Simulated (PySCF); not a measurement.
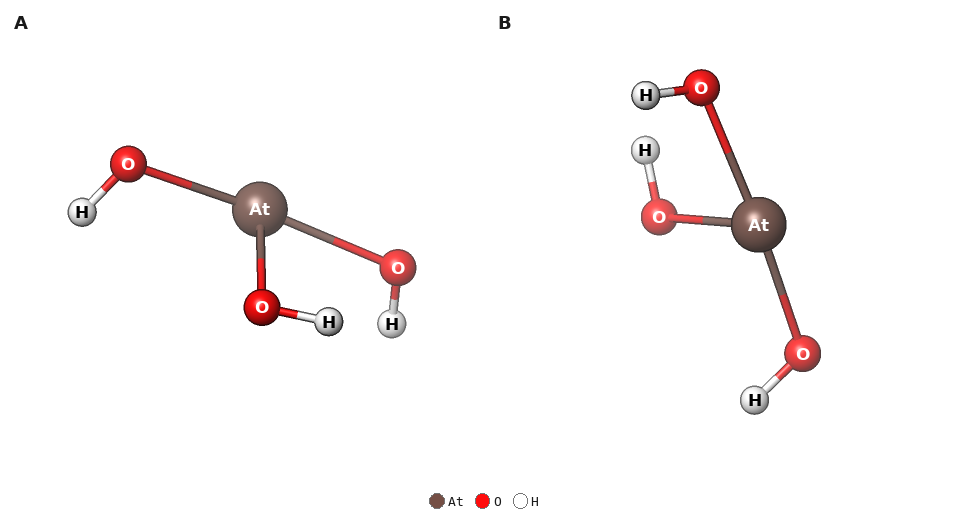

Atoms fade into the background with distance from the viewer. The geometry was computed by an optimisation with PBE0/def2-SVP with core potentials.

How are A and B related: the same structure turned, mirror images, conformers, diastereomers or constitutional isomers?

Answer. They are the same structure, AtH3O3, seen from two directions: a rotation takes one into the other. The geometry is chiral (C1), so its mirror image would differ.

The run behind this (7 atoms in its input) needed 85 s on 4 threads (processor not recorded).
